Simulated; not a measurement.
# Amorphous carbon: a cell of the computed structure

Amorphous carbon at 2.00 g/cm³. 106 atoms were melted at 6000 K with the LCBOP potential of Los and Fasolino (2003) and cooled to 100 K at 500 K/ps. After that cell and atoms were relaxed with PBE, which took the density from 1.71 to 2.00 g/cm³. The frame is the periodic cell.

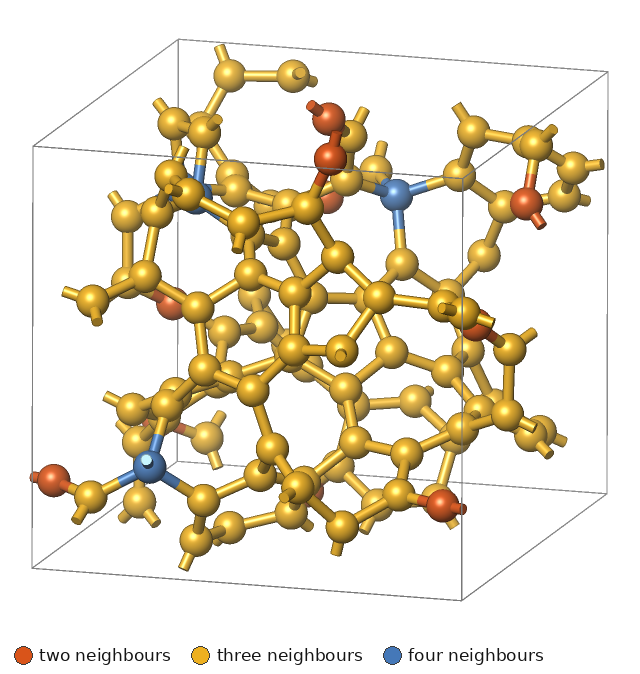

87 % of the atoms have three neighbours, 9 % two and 4 % four. Sticks that end in the air lead to the next copy of the cell.

Run time: 4.8 min on 4 threads of AMD EPYC 7R43 (Zen 3), shared host (cell relaxation, PBE, C, 106 atoms, k-mesh 1×1×1, cutoff 420 eV).
